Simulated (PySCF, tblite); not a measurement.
**C3H9BrSi3: geometry, infrared bands and NMR shifts**

Wanted: the infrared bands and NMR shifts of C3H9BrSi3 (`CC#C[Si@@H](Br)[SiH2][SiH3]`), by calculation.

Computed with tblite 0.8.0 and PySCF 2.14.0, with density-fitted response routines of our own, on a single molecule in the gas phase. Atoms are numbered from 0 throughout.

## 1. The molecule as given

16 atoms, charge 0, multiplicity 1; geometry from: force field or distance geometry start.

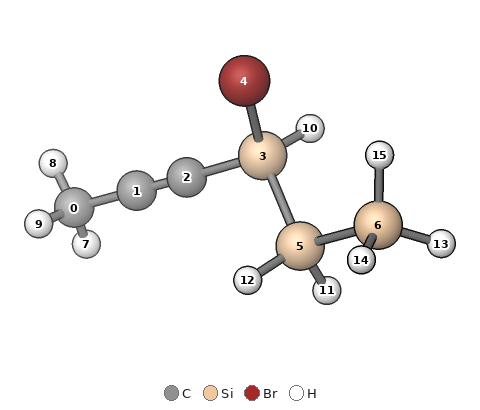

As it starts; carbon grey, silicon light orange, bromine red, hydrogen white, atoms numbered.

## 2. Optimising the geometry with GFN2-xTB

The job: settings as JSON, then the geometry in Å.

```
{"job": {"kind": "relax", "xc": "GFN2-xTB", "basis": "xTB"}, "charge": 0, "multiplicity": 1}
C      4.065800    -0.118900     0.205200
C      2.646800     0.337700     0.044800
C      1.514900     0.702400    -0.072600
Si    -0.214300     1.270000    -0.293600
Br    -0.698000     1.580800    -2.471000
Si    -1.530300    -0.334100     0.500200
Si    -3.661500    -0.063400    -0.129900
H      4.231300    -0.258100     1.281000
H      4.760100     0.647300    -0.196100
H      4.215700    -1.020300    -0.396500
H     -0.443600     2.529900     0.402000
H     -1.473200    -0.358300     1.973300
H     -1.085100    -1.630400     0.027800
H     -4.453300     0.397200     0.993100
H     -4.126000    -1.333700    -0.667700
H     -3.757000     0.928400    -1.211300
```

Started as:

```bash
> OMP_NUM_THREADS=1 python probes_run.py task.json out
```

This one command runs all jobs of the session in turn.

What it wrote:

```text
step      E/eV     max force
  0    -550.51707    2.829
  1    -550.53930    4.457
  2    -550.66180    0.535
  3    -550.69410    0.650
  4    -550.74231    0.925
  5    -550.77412    0.614
  6    -550.80754    0.398
  7    -550.82739    0.296
  8    -550.84083    0.263
  9    -550.85107    0.266
 10    -550.85969    0.273
 11    -550.86670    0.198
 12    -550.87097    0.167
 13    -550.87363    0.118
 14    -550.87652    0.146
 15    -550.87961    0.166
 16    -550.88207    0.125
 17    -550.88363    0.096
 18    -550.88465    0.090
 19    -550.88555    0.098
 20    -550.88657    0.114
 21    -550.88759    0.112
 22    -550.88850    0.073
 23    -550.88934    0.072
 24    -550.89019    0.081
 25    -550.89111    0.094
 26    -550.89206    0.099
 27    -550.89282    0.073
 28    -550.89331    0.057
 29    -550.89369    0.055
 30    -550.89415    0.062
 31    -550.89488    0.105
 32    -550.89601    0.143
 33    -550.89743    0.137
 34    -550.89870    0.077
 35    -550.89949    0.062
 36    -550.89994    0.049
 37    -550.90026    0.057
 38    -550.90050    0.039
 39    -550.90071    0.045
 40    -550.90090    0.046
 41    -550.90108    0.035
 42    -550.90123    0.027
 43    -550.90134    0.024
 44    -550.90142    0.025
 45    -550.90148    0.024
 46    -550.90155    0.022
 47    -550.90160    0.015
 48    -550.90164    0.013
 49    -550.90167    0.017
 50    -550.90170    0.019
 51    -550.90176    0.021
 52    -550.90183    0.024
 53    -550.90189    0.020
 54    -550.90194    0.014
 55    -550.90198    0.017
 56    -550.90202    0.024
 57    -550.90207    0.024
 58    -550.90212    0.016
 59    -550.90217    0.018
 60    -550.90223    0.021
 61    -550.90230    0.031
 62    -550.90237    0.028
 63    -550.90242    0.017
 64    -550.90245    0.015
 65    -550.90248    0.021
 66    -550.90256    0.040
 67    -550.90270    0.058
 68    -550.90290    0.060
 69    -550.90306    0.037
 70    -550.90313    0.020
 71    -550.90318    0.020
 72    -550.90325    0.034
 73    -550.90340    0.049
 74    -550.90361    0.055
 75    -550.90379    0.038
 76    -550.90386    0.015
 77    -550.90389    0.014
 78    -550.90393    0.021
 79    -550.90399    0.027
 80    -550.90406    0.022
 81    -550.90410    0.011
 82    -550.90411    0.009
```

Step by step: (not every step is listed)

| step | energy from step 0 (eV) | largest force (eV/Å) |
| --- | --- | --- |
| 0 | 0.0000 | 2.8289 |
| 1 | -0.0222 | 4.4574 |
| 2 | -0.1447 | 0.5352 |
| 3 | -0.1770 | 0.6498 |
| 4 | -0.2252 | 0.9254 |
| 5 | -0.2571 | 0.6135 |
| 6 | -0.2905 | 0.3976 |
| 7 | -0.3103 | 0.2959 |
| 8 | -0.3238 | 0.2634 |
| 14 | -0.3595 | 0.1460 |
| 20 | -0.3695 | 0.1138 |
| 26 | -0.3750 | 0.0993 |
| 32 | -0.3789 | 0.1428 |
| 38 | -0.3834 | 0.0390 |
| 44 | -0.3844 | 0.0248 |
| 50 | -0.3846 | 0.0191 |
| 56 | -0.3850 | 0.0242 |
| 62 | -0.3853 | 0.0277 |
| 68 | -0.3858 | 0.0599 |
| 74 | -0.3865 | 0.0546 |
| 77 | -0.3868 | 0.0139 |
| 78 | -0.3869 | 0.0214 |
| 79 | -0.3869 | 0.0272 |
| 80 | -0.3870 | 0.0223 |
| 81 | -0.3870 | 0.0110 |
| 82 | -0.3870 | 0.0085 |

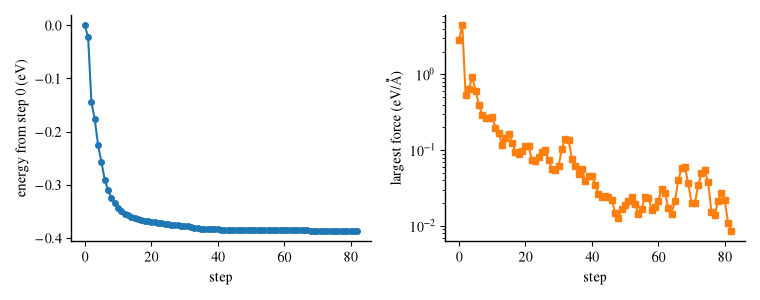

Energy and largest force along the relaxation.

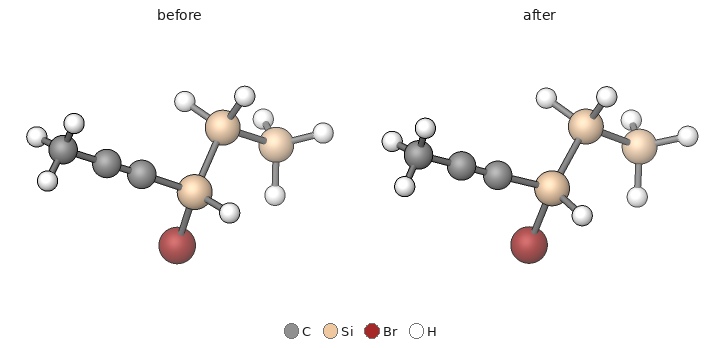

The geometry before (left) and after (right).

Distances of close pairs at the start and the end, largest changes first:

| bond | before (Å) | after (Å) | change (Å) |
| --- | --- | --- | --- |
| Si3–Si5 | 2.222 | 2.321 | +0.100 |
| Si5–Si6 | 2.239 | 2.318 | +0.079 |
| C0–C1 | 1.499 | 1.443 | -0.056 |
| Si5–H12 | 1.450 | 1.472 | +0.022 |
| Si3–Br4 | 2.252 | 2.272 | +0.020 |
| C0–H8 | 1.109 | 1.090 | -0.019 |
| Si6–H13 | 1.449 | 1.466 | +0.017 |
| C1–C2 | 1.195 | 1.206 | +0.012 |

The end geometry stands in the next job.

## 3. Infrared spectrum with GFN2-xTB

The job: settings as JSON, then the geometry in Å.

```
{"job": {"kind": "ir", "xc": "GFN2-xTB", "basis": "xTB"}, "charge": 0, "multiplicity": 1}
C      4.175277    -0.046170     0.138977
C      2.793316     0.358825     0.048727
C      1.640982     0.709514    -0.020385
Si    -0.134227     1.181544    -0.151218
Br    -0.415580     1.561397    -2.373213
Si    -1.696724    -0.390011     0.540123
Si    -3.875963    -0.086147    -0.190029
H      4.439711    -0.236110     1.179289
H      4.818711     0.739972    -0.255594
H      4.334253    -0.955989    -0.439514
H     -0.236855     2.542232     0.382155
H     -1.578979    -0.365693     2.008844
H     -1.151201    -1.702696     0.158001
H     -4.714953     0.406587     0.906706
H     -4.464881    -1.336214    -0.671605
H     -3.940486     0.895385    -1.272673
```

What it wrote:

```text
mode    cm-1     km/mol
  1     -30.9      0.02
  2     -17.9      0.02
  3      15.2      0.13
  4      38.7      0.15
  5      56.5      3.33
  6      79.3      0.51
  7     119.2      3.82
  8     185.9     23.71
  9     205.5     21.71
 10     311.3     29.72
 11     312.8      2.04
 12     321.2     17.89
 13     344.2      3.29
 14     414.5      6.61
 15     447.4     21.07
 16     458.9     20.48
 17     494.9     11.07
 18     566.2    184.19
 19     576.3     17.01
 20     594.5    782.69
 21     668.3    154.03
 22     669.8     85.88
 23     780.8    532.02
 24     804.9    115.52
 25     808.9    107.90
 26     827.5    228.40
 27    1011.9      5.53
 28    1013.9      4.80
 29    1109.5      0.62
 30    1382.1      3.40
 31    1443.5      7.74
 32    1445.1      8.03
 33    2151.5    288.65
 34    2165.9    136.55
 35    2221.8    156.90
 36    2231.6    473.16
 37    2253.7    325.08
 38    2264.1    282.28
 39    2311.4    291.26
 40    3002.7     15.92
 41    3005.1     12.80
 42    3011.0     19.00
```

The strongest bands and the atoms that carry them (share of the mass-weighted mode):

| cm⁻¹ | km/mol | atoms |
| --- | --- | --- |
| 594 | 782.7 | H11 56 %, H10 24 % |
| 781 | 532.0 | H14 26 %, H13 26 %, H15 23 % |
| 828 | 228.4 | H11 40 %, H12 40 % |
| 2152 | 288.6 | H11 96 % |
| 2232 | 473.2 | H13 88 % |
| 2254 | 325.1 | H14 95 % |
| 2264 | 282.3 | H15 96 % |
| 2311 | 291.3 | C1 53 %, C2 46 % |

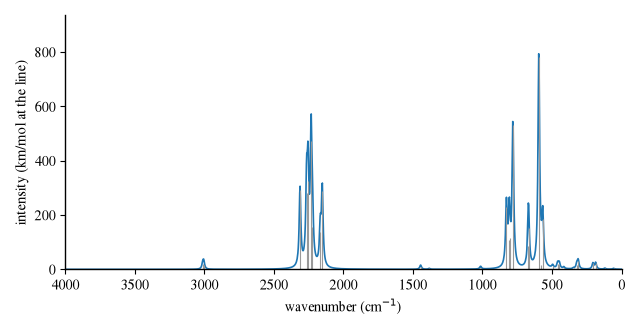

The infrared spectrum from these modes, unscaled. Lines are broadened to a width of 14 cm⁻¹ (Lorentzian).

## 4. Shielding tensors: PBE0/pcSseg-1

The job, as its differences from that of step 3:

```diff
@@ -1,2 +1,2 @@
-{"job": {"kind": "ir", "xc": "GFN2-xTB", "basis": "xTB"}, "charge": 0, "multiplicity": 1}
+{"job": {"kind": "nmr", "xc": "PBE0", "basis": "pcSseg-1"}, "charge": 0, "multiplicity": 1}
 C      4.175277    -0.046170     0.138977
```

With the program's defaults for keys left out, this is: GIAO PBE0/pcSseg-1 NMR shielding, non-relativistic, gas phase.

What it wrote:

```text
coarse grid: 64360 points
cycle   1  E = -3561.1721618438  dE = -8.023e-01  |g| = 7.735e-01  |ddm| = 4.001e+00
cycle   2  E = -3561.1712612806  dE =  9.006e-04  |g| = 5.019e-01  |ddm| = 1.171e+00
cycle   3  E = -3561.2157297172  dE = -4.447e-02  |g| = 1.888e-01  |ddm| = 7.961e-01
cycle   4  E = -3561.2231431766  dE = -7.413e-03  |g| = 8.806e-02  |ddm| = 2.414e-01
cycle   5  E = -3561.2249794173  dE = -1.836e-03  |g| = 2.176e-02  |ddm| = 8.171e-02
cycle   6  E = -3561.2250966729  dE = -1.173e-04  |g| = 2.671e-03  |ddm| = 2.158e-02
cycle   7  E = -3561.2250980338  dE = -1.361e-06  |g| = 7.837e-04  |ddm| = 3.540e-03
final grid: 130824 points
cycle   8  E = -3561.2250893679  dE = -1.046e-08  |g| = 8.740e-04  |ddm| = 3.074e-03
cycle   9  E = -3561.2250893257  dE =  4.216e-08  |g| = 1.012e-03  |ddm| = 1.905e-03
cycle  10  E = -3561.2250895417  dE = -2.160e-07  |g| = 1.702e-04  |ddm| = 9.823e-04
cycle  11  E = -3561.2250895484  dE = -6.715e-09  |g| = 3.750e-05  |ddm| = 1.407e-04
cycle  12  E = -3561.2250895488  dE = -3.374e-10  |g| = 4.555e-06  |ddm| = 3.392e-05
converged SCF energy = -3561.2250895488

GIAO shielding tensors (ppm)
atom      isotropic    diamagn.    paramagn.     s11        s22        s33       span
  0 C      180.678     251.722     -71.044    172.174    172.283    197.579     25.405
  1 C       67.885     275.150    -207.265    -23.648    -18.485    245.787    269.436
  2 C      102.623     259.868    -157.244     10.642     25.397    271.831    261.188
  3 Si     379.808     880.031    -500.223    334.842    380.654    423.928     89.086
  4 Br    2667.876    3126.373    -458.497   2412.798   2745.093   2845.737    432.939
  5 Si     470.239     882.512    -412.273    446.061    476.854    487.802     41.742
  6 Si     469.068     879.569    -410.502    462.806    467.588    476.809     14.002
  7 H       29.573      28.138       1.435     24.430     27.800     36.489     12.059
  8 H       29.520      25.200       4.320     24.334     27.840     36.387     12.053
  9 H       29.535      29.579      -0.045     24.399     28.123     36.083     11.684
 10 H       25.925      28.684      -2.759     22.472     23.818     31.487      9.015
 11 H       28.262      30.678      -2.416     23.958     26.398     34.430     10.473
 12 H       28.153      31.423      -3.270     24.284     26.736     33.438      9.154
 13 H       28.175      28.158       0.017     24.548     25.615     34.361      9.813
 14 H       28.139      28.387      -0.248     24.543     25.587     34.288      9.744
 15 H       28.059      28.594      -0.534     23.421     28.296     32.461      9.040
```

Run time: 41 s. Hardware: 1 thread of Arm Neoverse V1, shared host; peak memory 0.94 GiB.

Shifts follow as δ = σ(reference) − σ, with reference shieldings (ppm) from runs at the same level and on the same kind of geometry: 1H TMS 31.72, 13C TMS 186.9, 29Si TMS 349.2, 79Br HBr 2622. The references are single molecules in the gas phase. Atoms listed in one row are averaged.

| atoms | environment | σ (ppm) | δ (ppm) | δ scaled to CDCl3 |
| --- | --- | --- | --- | --- |
| C1 | alkyne carbon | 67.9 | 119.0 | 114.3 |
| C2 | alkyne carbon | 102.6 | 84.3 | 80.4 |
| C0 | propargylic methyl carbon | 180.7 | 6.2 | 4.2 |
| H10 | hydrogen on a silicon bonded to C, Br, Si | 25.93 | 5.79 | – |
| H13, H14, H15 | hydrogen on a silicon bonded to Si | 28.12 | 3.59 | – |
| H12 | hydrogen on a silicon bonded to 2 Si | 28.15 | 3.56 | – |
| H11 | hydrogen on a silicon bonded to 2 Si | 28.26 | 3.46 | – |
| H7, H8, H9 | hydrogen on a propargylic methyl carbon | 29.54 | 2.17 | 2.16 |
| Si3 | silicon bonded to C, Br, Si, H | 379.8 | -30.6 | – |
| Si6 | silicon bonded to Si, 3 H | 469.1 | -119.9 | – |
| Si5 | silicon bonded to 2 Si, 2 H | 470.2 | -121.1 | – |
| Br4 | bromine bonded to Si | 2668 | -46 | – |

The scaled column applies a straight-line fit of computed shieldings to shifts measured in CDCl3, with any fitted terms for Cl, Br or S neighbours (root-mean-square error 0.16 ppm for H, 1.9 ppm for C).

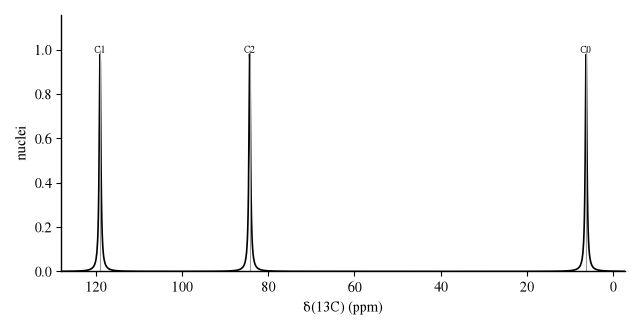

13C lines at the computed shifts, without couplings. Lines are broadened to a width of 0.45 ppm (Lorentzian).

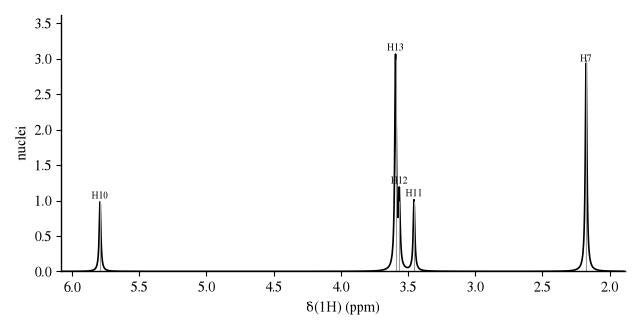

1H lines at the computed shifts, without couplings. Lines are broadened to a width of 0.01 ppm (Lorentzian).

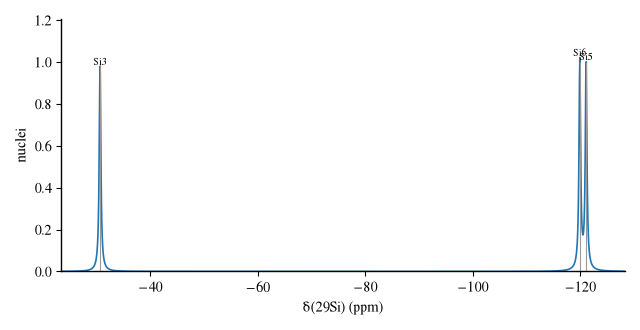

29Si lines at the computed shifts, without couplings. Lines are broadened to a width of 0.36 ppm (Lorentzian).

The run also stored atomic charges by several schemes (e):

| atoms | Mulliken | IAO | Hirshfeld | ESP fit |
| --- | --- | --- | --- | --- |
| C0 | -0.16 | -0.44 | -0.09 | -0.58 |
| C1 | -0.13 | 0.02 | -0.01 | 0.24 |
| C2 | -0.41 | -0.38 | -0.19 | -0.39 |
| Si3 | 0.65 | 0.62 | 0.27 | 0.29 |
| Br4 | -0.38 | -0.29 | -0.14 | -0.19 |
| Si5 | -0.05 | 0.13 | 0.15 | 0.13 |
| Si6 | 0.22 | 0.31 | 0.23 | 0.18 |

Hirshfeld charges:

C0 -0.09; C1 -0.01; C2 -0.19; Si3 0.27; Br4 -0.14; Si5 0.15; Si6 0.23; H7 0.07; H8 0.07; H9 0.07; H10 -0.07; H11 -0.07; H12 -0.07; H13 -0.07; H14 -0.07; H15 -0.07

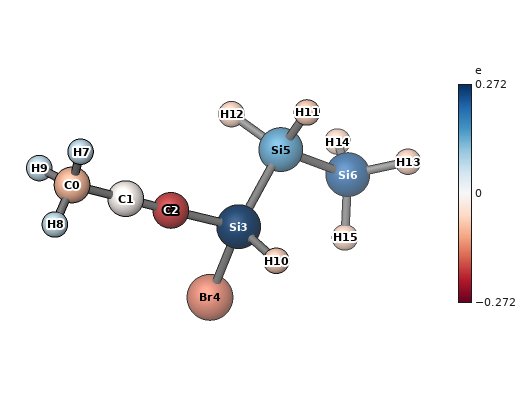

Hirshfeld charges, as colours on the atoms.

Mayer bond orders: C0–C1 1.18, C1–C2 2.53, C2–Si3 1.01, Si3–Br4 0.88, Si3–Si5 0.88, Si5–Si6 0.88.

## 5. Results

```
                                                              quantity                             value
                             strongest single infrared mode (GFN2-xTB)              594 cm⁻¹, 783 km/mol
                                          zero-point energy (GFN2-xTB)                     60.2 kcal/mol
                                13C shifts against TMS (PBE0/pcSseg-1)              119.0, 84.3, 6.2 ppm
1H shifts against TMS (PBE0/pcSseg-1, means over atoms taken as alike)  5.79, 3.59, 3.56, 3.46, 2.17 ppm
                               29Si shifts against TMS (PBE0/pcSseg-1)         -30.6, -119.9, -121.1 ppm
                               79Br shifts against HBr (PBE0/pcSseg-1)                           -46 ppm
```

In words: Relaxing lowered the energy by 0.387 eV in 82 steps; the close pair that moved most is Si3–Si5, from 2.222 to 2.321 Å. The lowest mode is imaginary (31i cm⁻¹), so the xTB geometry is not a minimum. The strongest single mode, at 594 cm⁻¹, moves mainly H11. Unscaled tight-binding wavenumbers are off by several per cent, some by more. Its intensities can rank the bands wrongly. At PBE0/pcSseg-1: The largest span, 433 ppm, is at Br4, where the paramagnetic term is -458 ppm. Spin-orbit coupling is left out, which matters for shieldings and couplings at and beside the heavy atoms.
